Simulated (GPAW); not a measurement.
**A GW chain in GPAW: ZrS2 (1T monolayer)**

Aim: the G0W0 gap of ZrS2 (1T monolayer) on LDA, step by step.

Program: GPAW 26.7.0. Level of theory: LDA and many-body steps on it, plane waves. Results are calculated unless marked as measured.

## 1. Set-up

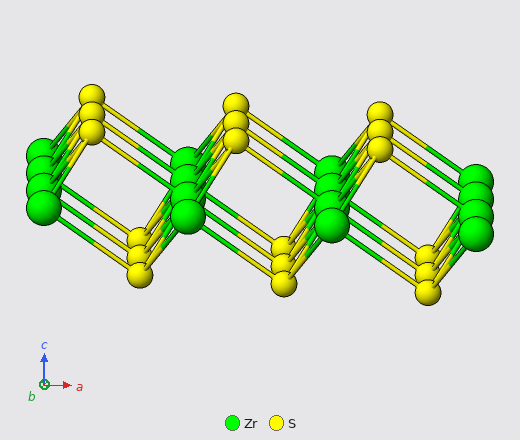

Start, viewed nearly edge on; zirconium green, sulfur yellow. 3×3×1 cells are drawn. Some periodic images of atoms are drawn too.

The cell holds 3 atoms: 1 Zr and 2 S. Cell: a = 4.083 Å, b = 4.083 Å, c = 14.300 Å, α = 90.0°, β = 90.0°, γ = 120.0°. Vacuum lies along c.

The start is a generated structure, not a measured one.

## 2. Relaxation

This step: GPAW 26.7.0; DFT, LDA, plane waves, PAW.

Gaps follow bond lengths, so the structure is brought to rest first.

Input file run.py:

```python
import json
import numpy as np
from gpaw.mpi import world
from ase import Atoms
from ase.constraints import FixSymmetry
from ase.filters import FrechetCellFilter
from ase.optimize import BFGS
from gpaw import GPAW, PW, FermiDirac

atoms = Atoms(['Zr', 'S', 'S'],
    cell=[[4.0833875000, 0.0000000000, 0.0000000000],
      [-2.0416937500, 3.5363173085, 0.0000000000],
      [0.0000000000, 0.0000000000, 14.3000000000]],
    scaled_positions=[[0.0000000000, 0.0000000000, 0.5000000000],
      [0.3333333333, 0.6666666667, 0.6160304632],
      [0.6666666667, 0.3333333333, 0.3839695368]],
    pbc=(True, True, False))
atoms.set_constraint(FixSymmetry(atoms))
atoms.calc = GPAW(mode=PW(550),
    xc='LDA',
    kpts={'size': (9, 9, 1), 'gamma': True},
    occupations=FermiDirac(0.02),
    convergence={'density': 1e-5},
    txt='relax.txt')
steps = []
opt = BFGS(FrechetCellFilter(atoms, mask=[1, 1, 0, 0, 0, 1]), logfile='bfgs.log')
opt.attach(lambda: steps.append([atoms.get_potential_energy(), atoms.cell[:], atoms.positions.copy(), atoms.get_forces()]))
converged = opt.run(fmax=0.03, steps=50)
res = {'converged': bool(converged), 'steps': steps, 'cell': atoms.cell[:], 'frac': atoms.get_scaled_positions()}

if world.rank == 0:
    with open('result.json', 'w') as f:
        json.dump(res, f, default=lambda x: x.tolist())
```

Run with:

```bash
$ mpirun -n 16 gpaw python run.py
```

Numbers of over 12 decimals in the logs are rounded to 6 here.

The program printed:

```text
Step     Time          Energy          fmax
BFGS:    0       -19.765764        3.717338
BFGS:    1       -20.378308        3.400504
BFGS:    2       -21.990033        1.442335
[...]
BFGS:    8       -22.190695        0.090080
BFGS:    9       -22.191380        0.024563
```

The job ended after 30 s (16 MPI ranks of Arm Neoverse V2, shared host; peak memory 3.1 GiB).

The steps of the relaxation:

| step | energy less that of the first step (eV) | largest force (eV/Å) |
| --- | --- | --- |
| 1 | 0.0000 | 2.9397 |
| 2 | -0.6125 | 2.6808 |
| 3 | -2.2243 | 0.9478 |
| 4 | -2.3334 | 1.0750 |
| 5 | -2.4117 | 0.1132 |
| 6 | -2.4142 | 0.1824 |
| 7 | -2.4179 | 0.2329 |
| 8 | -2.4222 | 0.2032 |
| 9 | -2.4249 | 0.0901 |
| 10 | -2.4256 | 0.0165 |

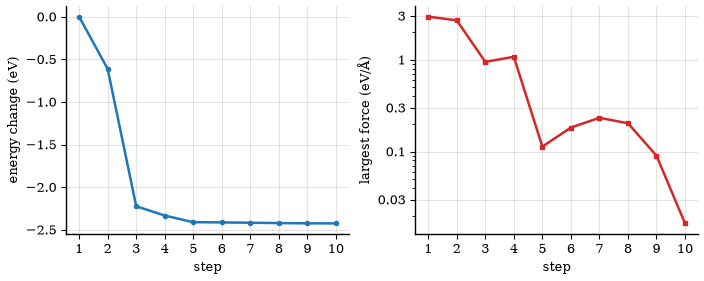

Energy and largest force along the relaxation.

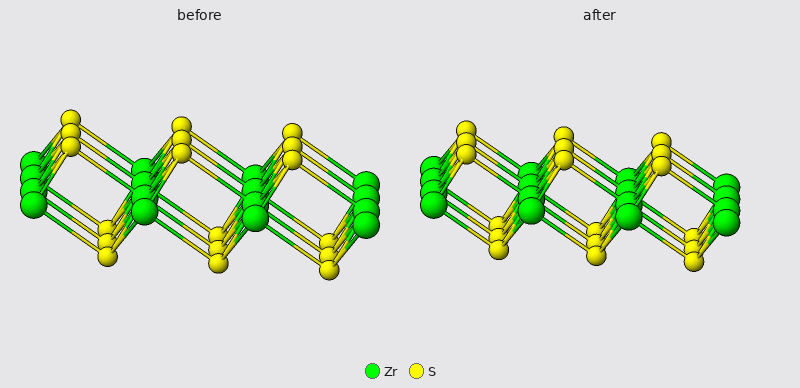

Before and after, at one scale.

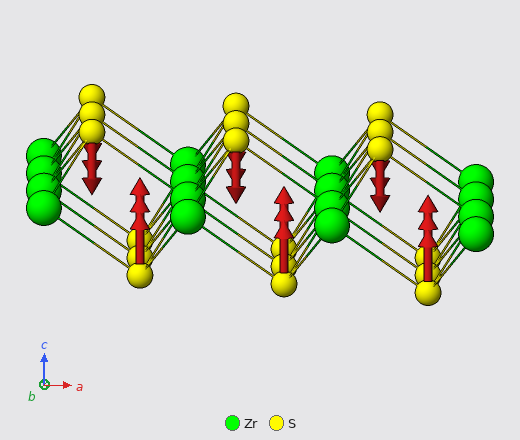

Displacements in the relaxation, exaggerated; the longest in the cell stands for 0.22 Å. 3×3×1 cells are drawn. Some periodic images of atoms are drawn too.

The atoms that moved most (Å):

| atom | dx | dy | dz | length |
| --- | --- | --- | --- | --- |
| S2 | 0.000 | 0.000 | -0.219 | 0.219 |
| S3 | 0.000 | 0.000 | 0.219 | 0.219 |

The relaxed structure:

```cif
data_structure
_symmetry_space_group_name_H-M 'P 1'
_symmetry_Int_Tables_number 1
_cell_length_a 3.5958
_cell_length_b 3.5958
_cell_length_c 14.3000
_cell_angle_alpha 90.000
_cell_angle_beta 90.000
_cell_angle_gamma 120.000
_cell_volume 160.12
loop_
_atom_site_label
_atom_site_type_symbol
_atom_site_fract_x
_atom_site_fract_y
_atom_site_fract_z
_atom_site_occupancy
Zr1 Zr 0.00000 0.00000 0.50000 1
S2 S 0.33333 0.66667 0.60070 1
S3 S 0.66667 0.33333 0.39930 1
```

## 3. Ground state

The ground-state density comes first.

Input file run.py:

```python
import json
import numpy as np
from gpaw.mpi import world
from ase import Atoms
from gpaw import GPAW, PW, FermiDirac

atoms = Atoms(['Zr', 'S', 'S'],
    cell=[[3.5957517216, 0.0000000000, 0.0000000000],
      [-1.7978758608, 3.1140123366, 0.0000000000],
      [0.0000000000, 0.0000000000, 14.3000000000]],
    scaled_positions=[[0.0000000000, 0.0000000000, 0.5000000000],
      [0.3333333333, 0.6666666667, 0.6007017795],
      [0.6666666667, 0.3333333333, 0.3992982205]],
    pbc=(True, True, False))
calc = GPAW(mode=PW(450),
    xc='LDA',
    kpts={'size': (12, 12, 1), 'gamma': True},
    occupations=FermiDirac(0.001),
    nbands=-7,
    convergence={'density': 1e-6, 'bands': -3},
    maxiter=100,
    txt='gs.txt')
atoms.calc = calc
res = {'energy': atoms.get_potential_energy()}
kpts = calc.get_ibz_k_points()
res['kpts'] = kpts
res['eigenvalues'] = [calc.get_eigenvalues(kpt=k) for k in range(len(kpts))]
res['n_electrons'] = calc.get_number_of_electrons()
calc.write('gs.gpw')

if world.rank == 0:
    with open('result.json', 'w') as f:
        json.dump(res, f, default=lambda x: x.tolist())
```

Run with:

```bash
$ mpirun -n 16 gpaw python run.py
```

The program printed:

```text
__  _  _
 | _ |_)|_||  |
 |__||  | ||/\| - 26.7.0

Input parameters:
  mode=PW(ecut=450.000000),
  convergence={'density': 1e-06, 'bands': -3},
  kpts=MonkhorstPack(size=(12, 12, 1), gamma=True),
  maxiter=100,
  nbands=-7,
  occupations=Occupations(name='fermi-dirac', width=0.001, fixmagmom=False),
  xc=XC(name='LDA')
  [... matrices ...]
Diagonalizing LCAO Hamiltonian
Converting LCAO to pw mode

         S

       Zr
            S

Atoms  # Å, Bohr magnetons
|   | symbol |         x |        y |        z |    initial magnetic moments |
| 0 |     Zr |  0.000000 | 0.000000 | 7.150000 | ( 0.0000,  0.0000,  0.0000) |
| 1 |      S | -0.000000 | 2.076008 | 8.590035 | ( 0.0000,  0.0000,  0.0000) |
| 2 |      S |  1.797876 | 1.038004 | 5.709965 | ( 0.0000,  0.0000,  0.0000) |

Unit cell  # Å
| periodic |         x |        y |         z |   lengths |     angles |
|      yes |  3.595752 | 0.000000 |  0.000000 |  3.595752 |  90.000000 |
|      yes | -1.797876 | 3.114012 |  0.000000 |  3.595752 |  90.000000 |
|       no |  0.000000 | 0.000000 | 14.300000 | 14.300000 | 120.000000 |

Number of symmetries: 12
Symmetry operations  # r_c * U_cc + t_c -> r_c
|    | kind |            matrix            |
|  0 |  σ   |  1, 1, 0,  0,-1, 0,  0, 0, 1 |
|  1 |  S6  |  1, 1, 0, -1, 0, 0,  0, 0,-1 |
|  2 |  E   |  1, 0, 0,  0, 1, 0,  0, 0, 1 |
|  3 |  C2  |  1, 0, 0, -1,-1, 0,  0, 0,-1 |
|  4 |  C2  |  0, 1, 0,  1, 0, 0,  0, 0,-1 |
|  5 |  C3  |  0, 1, 0, -1,-1, 0,  0, 0, 1 |
|  6 |  S6  |  0,-1, 0,  1, 1, 0,  0, 0,-1 |
|  7 |  σ   |  0,-1, 0, -1, 0, 0,  0, 0, 1 |
|  8 |  σ   | -1, 0, 0,  1, 1, 0,  0, 0, 1 |
|  9 |  i   | -1, 0, 0,  0,-1, 0,  0, 0,-1 |
| 10 |  C3  | -1,-1, 0,  1, 0, 0,  0, 0, 1 |
| 11 |  C2  | -1,-1, 0,  0, 1, 0,  0, 0,-1 |

BZ-sampling:
  Number of BZ points: 144
  Number of IBZ points: 19

  Monkhorst-Pack size: [12, 12, 1]
  Monkhorst-Pack shift: [0.041667, 0.041667, 0.0]

K-points  # in reciprocal-cell coordinates
|     |                                coordinates |     weight |
|   0 | ( -0.00000000,  -0.00000000,   0.00000000) | 0.00694444 |
|   1 | (  0.08333333,  -0.00000000,   0.00000000) | 0.04166667 |
|   2 | (  0.16666667,  -0.08333333,   0.00000000) | 0.04166667 |
|   3 | (  0.16666667,  -0.00000000,   0.00000000) | 0.04166667 |
|   4 | (  0.25000000,  -0.08333333,   0.00000000) | 0.08333333 |
|   5 | (  0.25000000,  -0.00000000,   0.00000000) | 0.04166667 |
|   6 | (  0.33333333,  -0.16666667,   0.00000000) | 0.04166667 |
|   7 | (  0.33333333,  -0.08333333,   0.00000000) | 0.08333333 |
|   8 | (  0.33333333,  -0.00000000,   0.00000000) | 0.04166667 |
|   9 | (  0.33333333,   0.33333333,   0.00000000) | 0.01388889 |
| ... |                                            |            |
|  18 | (  0.50000000,   0.50000000,   0.00000000) | 0.02083333 |

Plane wave coefficients: 3488
Cutoff: 450.000000 eV

Spin-components: 1 (collinear spins)
Bands:           19
Projectors:      16
Spin-degeneracy: 2
Datatype:        complex128

  Storage: CPU
  Wave functions: 20_036_944 bytes (1_252_309 per core)
  Projectors: 24_255_248 bytes (1_515_953 per core)
  [... matrices ...]
Parallelization:
  kpt:    4
  domain: 4
  band:   1

Density:
  Valence electrons: 24.0
  Components: 1
  Grid points: [18 18 70]
  Charge: 0.0  # |e|

Potential:
  Grid points: [18 18 70]

species:
  Zr:
    name:    Zirconium
    Z:       40.0
    valence: 12
    core:    28
    charge:  0.0  # [|e|]
    compensation charges:
      type: gauss
      rc: 0.40  # [Å]
      lmax: 2
    cutoffs:
      filter: 2.39  # [Å]
      core: 1.59  # [Å]
    projectors
    | kind |    occ | energy [eV] | rcut [Å] |
    |   4s |  2.000 |     -54.491 |    1.323 |
    |   5s |  2.000 |      -4.587 |    1.323 |
    |   4p |  6.000 |     -32.510 |    1.334 |
    |   5p |  0.000 |      -1.548 |    1.334 |
    |   4d |  2.000 |      -3.736 |    1.244 |
    |    d |        |      23.475 |    1.244 |

    Using partial waves for Zr as LCAO basis

  S:
    name:    Sulfur
    Z:       16.0
    valence: 6
    core:    10
    charge:  0.0  # [|e|]
    compensation charges:
      type: gauss
      rc: 0.24  # [Å]
      lmax: 2
    cutoffs:
      filter: 1.77  # [Å]
      core: 1.66  # [Å]
    projectors
    | kind |    occ | energy [eV] | rcut [Å] |
    |   3s |  2.000 |     -17.278 |    0.974 |
    |   3p |  4.000 |      -7.106 |    0.979 |
    |    s |        |       9.933 |    0.974 |
    |    p |        |      20.105 |    0.979 |
    |    d |        |       0.000 |    0.900 |

    Using partial waves for S as LCAO basis

Reference energy: -119435.730582  # eV

eigensolver:
  PPCG
  Converge bands: -3
  niter=2

density mixing:
  MSR1-Mixer
  Pratt-step length: 0.05
  Maximum mixing coefficient: 0.75
  Old densities: 10
  SVD Regularization: 0.005
  Good broyden scale: 1.0
  Trust region scale: 1.0
  Backstep threshold: 4.0
  History deletion threshold: 6.0
  Fourier metric: weight=20.0, sigma=0.015

occupation numbers:
  Fermi-Dirac:
    width: 0.0010  # eV

poisson solver:
  ecut: 3600.000000  # eV

xc functional:
  name: None

Initialization done in: 0.901 s

convergence criteria:
- Maximum integral of absolute [dens]ity change: 1e-06 electrons / valence electron
- Maximum [total energy] change in last 3 cyles: 0.0005 eV / valence electron
- Maximum integral of absolute [eigenst]ate change: 4e-08 eV^2 / valence electron
maximum number of iterations: 100

SCF iterations
|iter     |     time |      energy | eigst |  dens |
|iter:   1|  |  -22.887913 | +0.79 |       |
|iter:   2|  |  -22.759751 | -0.84 | -1.04 |
|iter:   3|  |  -22.240172 | -0.76 | -1.09 |
|iter:   4|  |  -22.179232 | -1.01 | -1.51 |
|iter:   5|  |  -22.154086 | -1.93 | -1.73 |
|iter:   6|  |  -22.152641 | -3.34 | -2.03 |
|iter:   7|  |  -22.152641c| -4.42 | -3.17 |
|iter:   8|  |  -22.152643c| -5.41 | -3.61 |
|iter:   9|  |  -22.152643c| -6.38 | -4.45 |
|iter:  10|  |  -22.152643c| -7.20 | -5.05 |
|iter:  11|  |  -22.152643c| -7.65c| -5.59 |
|iter:  12|  |  -22.152643c| -8.09c| -6.19c|

Converged in 12 steps
SCF loop duration: 2.810 s (0.234 s/step)
Energy contributions relative to reference atoms: (reference = -119435.730582)
  [... matrices ...]
Energy contributions:
  Kinetic:          21.442393
  Coulomb:         -24.039555
  Zero:              0.311150
  External:          0.000000
  Xc:              -19.866631
  Entropy:          -0.000000
  Spinorbit:         0.000000
  ----------------------------
  Free energy:     -22.152643
  Extrapolated:    -22.152643

dipole moment: (-6.569764, -11.379164, 0.000004)  # |e|*Ang

Fermi level: -1.521
Eigenvalues  # (at kpt = [-0.000, -0.000, 0.000])
| band index |      eig [eV] | occ [0-2] |
|          0 |       -50.305 |     2.000 |
|        ... |               |           |
|          4 |       -14.324 |     2.000 |
|          5 |       -13.048 |     2.000 |
|          6 |        -5.716 |     2.000 |
|          7 |        -4.471 |     2.000 |
|          8 |        -4.471 |     2.000 |
|          9 |        -2.720 |     2.000 |
|         10 |        -1.698 |     2.000 |
|         11 |        -1.698 |     2.000 |
|         12 |        -0.136 |     0.000 |
|         13 |        -0.136 |     0.000 |
|         14 |         0.805 |     0.000 |
|         15 |         3.677 |     0.000 |
|         16 |         3.677 |     0.000 |
|         17 |         3.796 |     0.000 |
|         18 |         4.332 |     0.000 |

Gap: 0.949 eV
Transition (v -> c):
  (s=0, k=0, n=11, [-0.00, -0.00, 0.00]) -> (s=0, k=18, n=12, [0.50, 0.50, 0.00])
Direct/indirect transitions are different
Direct gap: 1.562 eV
Transition at: (s=0, k=0, n=11, [-0.00, -0.00, 0.00])
vacuum-level: 4.787  # V
# Writing to gs.gpw (mode='')
  [... matrices ...]
```

Wall time 5.8 s (16 MPI ranks); peak memory 2.3 GiB; 78 s of CPU time.

This step gave:

* total energy: -22.15 eV
* gap: 0.9490 eV
* k of the valence top: 0, 0, 0
* k of the conduction bottom: 0.5, 0.5, 0
* least direct gap: 1.562 eV

The gap is indirect, with the least direct gap 0.61 eV higher.

## 4. Bands along the symmetry lines

The cheap functional maps the bands first; the places of the edges decide which points the dearer methods must see.

Input file run.py:

```python
import json
import numpy as np
from gpaw.mpi import world
from gpaw import GPAW

path = [[0.000000, 0.000000, 0.000000],
    [0.062500, 0.000000, 0.000000],
    [0.125000, 0.000000, 0.000000],
    [0.187500, 0.000000, 0.000000],
    [0.250000, 0.000000, 0.000000],
    [0.312500, 0.000000, 0.000000],
    [0.375000, 0.000000, 0.000000],
    [0.437500, 0.000000, 0.000000],
    [0.500000, 0.000000, 0.000000],
    [0.479167, 0.041667, 0.000000],
    [0.458333, 0.083333, 0.000000],
    [0.437500, 0.125000, 0.000000],
    [0.416667, 0.166667, 0.000000],
    [0.395833, 0.208333, 0.000000],
    [0.375000, 0.250000, 0.000000],
    [0.354167, 0.291667, 0.000000],
    [0.333333, 0.333333, 0.000000],
    [0.291667, 0.291667, 0.000000],
    [0.250000, 0.250000, 0.000000],
    [0.208333, 0.208333, 0.000000],
    [0.166667, 0.166667, 0.000000],
    [0.125000, 0.125000, 0.000000],
    [0.083333, 0.083333, 0.000000],
    [0.041667, 0.041667, 0.000000],
    [0.000000, 0.000000, 0.000000]]
calc = GPAW('gs.gpw').fixed_density(kpts=path,
    symmetry='off',
    nbands=22,
    convergence={'bands': 18},
    txt='bands.txt')
res = {}
kpts = calc.get_ibz_k_points()
res['kpts'] = kpts
res['eigenvalues'] = [calc.get_eigenvalues(kpt=k) for k in range(len(kpts))]
res['n_electrons'] = calc.get_number_of_electrons()

if world.rank == 0:
    with open('result.json', 'w') as f:
        json.dump(res, f, default=lambda x: x.tolist())
```

Run with:

```bash
$ mpirun -n 16 gpaw python run.py
```

The program printed:

```text
Diagonalizing LCAO Hamiltonian
Converting LCAO to pw mode
convergence criteria:
- Maximum integral of absolute [eigenst]ate change: 4e-08 eV^2 / valence electron
maximum number of iterations: 100

SCF iterations
|iter     |     time |      energy | eigst |  dens |
|iter:   1|  |             | +1.03 |       |
|iter:   2|  |             | -0.31 |       |
|iter:   3|  |             | -0.98 |       |
[...]
|iter:  11|  |             | -6.38 |       |
|iter:  12|  |             | -6.96 |       |
|iter:  13|  |             | -7.47c|       |
SCF steps: 13
  __  _  _
 | _ |_)|_||  |
 |__||  | ||/\| - 26.7.0

Input parameters:
  mode=PW(ecut=450.000000),
  convergence={'bands': 18},
  gpts=array([18, 18, 70]),
  kpts=KPoints(kpts=array([[0.      , 0.      , 0.      ],
         [0.0625  , 0.      , 0.      ],
         [0.125   , 0.      , 0.      ],
         [0.1875  , 0.      , 0.      ],
[...]
[0.479167, 0.041667, 0.      ],
         [0.458333, 0.083333, 0.      ],
[...]
[0.416667, 0.166667, 0.      ],
[...]
[0.25    , 0.25    , 0.      ],
[...]
[0.125   , 0.125   , 0.      ],
         [0.083333, 0.083333, 0.      ],
         [0.041667, 0.041667, 0.      ],
         [0.      , 0.      , 0.      ]])),
  maxiter=100,
  nbands=22,
  occupations=Occupations(name='fermi-dirac', width=0.001, fixmagmom=False),
  parallel={},
  symmetry=Symmetry(point_group=False, time_reversal=False),
  xc=XC(name='LDA')
  [... matrices ...]
timing:  # [seconds]
  Total: 0.037  # ━━━━━━━━━━━━━━━━━━━━━━━━━━━━━━━━━━━━━━━━━━━━━━━━━━━━━━━━━━━
```

The job ended after 6.7 s (16 MPI ranks; peak memory 2.8 GiB).

Numbers from this step:

* gap: 0.9490 eV
* k of the valence top: 0, 0, 0
* k of the conduction bottom: 0.5, 0, 0
* least direct gap: 1.562 eV

The gap is 0.949 eV, as in the run before at this level.

The electronic bands at the labelled points (eV, zero at the top of the highest filled band):

| point | band 9 | band 10 | band 11 | band 12 | band 13 | band 14 | band 15 | band 16 |
| --- | --- | --- | --- | --- | --- | --- | --- | --- |
| Γ | -2.77 | -1.02 | 0.00 | 0.00 | 1.56 | 1.56 | 2.50 | 5.37 |
| M | -2.56 | -2.46 | -1.27 | -0.96 | 0.95 | 3.47 | 3.83 | 5.80 |
| K | -3.31 | -1.95 | -1.95 | -1.68 | 2.36 | 3.16 | 3.16 | 5.45 |
| Γ | -2.77 | -1.02 | 0.00 | 0.00 | 1.56 | 1.56 | 2.50 | 5.37 |

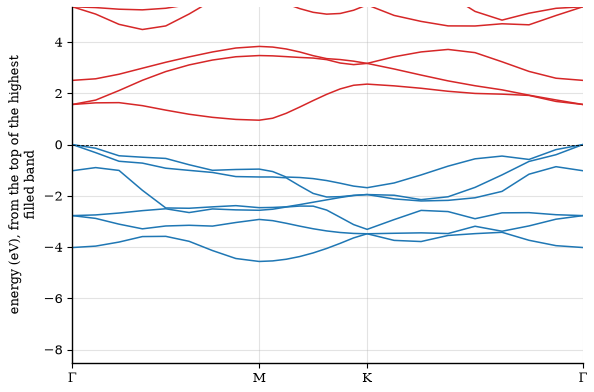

Electronic bands along the path; lines of filled and empty bands in two colours.

## 5. Empty states on the mesh, 12×12×1 mesh, 373 bands

The sums over transitions need many empty states on a uniform mesh; this step solves for them.

Input file run.py:

```python
import json
import numpy as np
from gpaw.mpi import world
from gpaw import GPAW

calc = GPAW('gs.gpw').fixed_density(kpts={'size': (12, 12, 1), 'gamma': True},
    parallel={'domain': 1, 'band': 1},
    txt='nscf.txt')
calc.diagonalize_full_hamiltonian(nbands=373)
calc.write('full.gpw', mode='all')
res = {}
kpts = calc.get_ibz_k_points()
res['kpts'] = kpts
res['eigenvalues'] = [calc.get_eigenvalues(kpt=k) for k in range(len(kpts))]
res['n_electrons'] = calc.get_number_of_electrons()

if world.rank == 0:
    with open('result.json', 'w') as f:
        json.dump(res, f, default=lambda x: x.tolist())
```

Run with:

```bash
$ mpirun -n 16 gpaw python run.py
```

The program printed:

```text
Diagonalizing LCAO Hamiltonian
Converting LCAO to pw mode
convergence criteria:
- Maximum integral of absolute [eigenst]ate change: 4e-08 eV^2 / valence electron
maximum number of iterations: 100

SCF iterations
|iter     |     time |      energy | eigst |  dens |
|iter:   1|  |             | +0.89 |       |
|iter:   2|  |             | -0.73 |       |
|iter:   3|  |             | -1.45 |       |
[...]
|iter:  11|  |             | -6.50 |       |
|iter:  12|  |             | -7.32 |       |
|iter:  13|  |             | -7.77c|       |
SCF steps: 13
  __  _  _
 | _ |_)|_||  |
 |__||  | ||/\| - 26.7.0

Input parameters:
  mode=PW(ecut=450.000000),
  convergence={'density': 1e-06, 'bands': -3},
  gpts=array([18, 18, 70]),
  kpts=MonkhorstPack(size=(12, 12, 1), gamma=True),
  maxiter=100,
  nbands=19,
  occupations=Occupations(name='fermi-dirac', width=0.001, fixmagmom=False),
  parallel={'domain': 1, 'band': 1},
  xc=XC(name='LDA')
Matrix size: 3469x3469
# Writing to full.gpw (mode='all')
  [... matrices ...]

timing:  # [seconds]
  Total: 102.830  # ━━━━━━━━━━━━━━━━━━━━━━━━━━━━━━━━━━━━━━━━━━━━━━━━━━━━━━━━━
```

Wall time 1.8 min (16 MPI ranks); peak memory 15 GiB.

Numbers from this step:

```
gap                                                           : 0.9490 eV
k of the valence top                                          : 0, 0, 0
k of the conduction bottom                                    : 0.5, 0.5, 0
least direct gap                                              : 1.562 eV
k points computed                                             : 19
lowest point of the top converged band, above the valence top : 97.6629 eV
```

On this mesh the gap is 0.949 eV.

(Part 1 of 2 ends here.)

[Paths, hosts, dates, memory and timing lines, banners, echoed tables and standing remarks are left out of the program output.]

[Logs are printed without paths, hosts, clocks, repeated set-up lines and the standing remarks that a program may print on its own settings, such as how far it seeks lower states.]

[Runs of the session that timed out or met a known fault of the program may be left out.]

[Hosts, paths, dates, database ids (printed as entryN), source tags and the programs' standing remarks are cut or masked in the printed files.]
